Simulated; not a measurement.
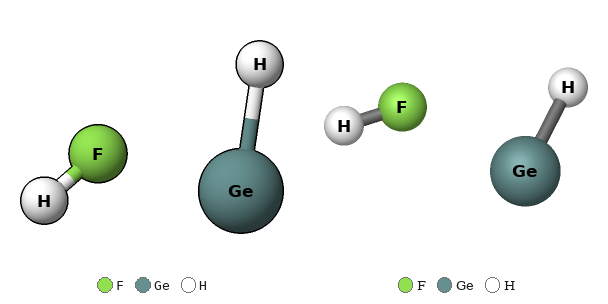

The picture comes from a calculation with the program.

The same structure drawn twice, from different directions.

Charge +1, singlet.

> Count the atoms of each element.

FGeH2(+), 4 atoms: 1 fluorine, 1 germanium and 2 hydrogen. Judged by distances it falls into 2 fragments: HF, GeH.

> How many atoms are distinct by symmetry?

4: 1 F, 1 Ge, 1 H, 1 H.

> How many bonds of each kind are drawn?

1 Ge–H, 1 F–H. Sticks follow a distance rule.

Time and hardware: the PBE0-D4/def2-TZVP run behind this (4 atoms in its input) needed 8.1 s (wall time) on 2 threads of Arm Neoverse V1. The host was shared, so the time is rough. The program was a development build.
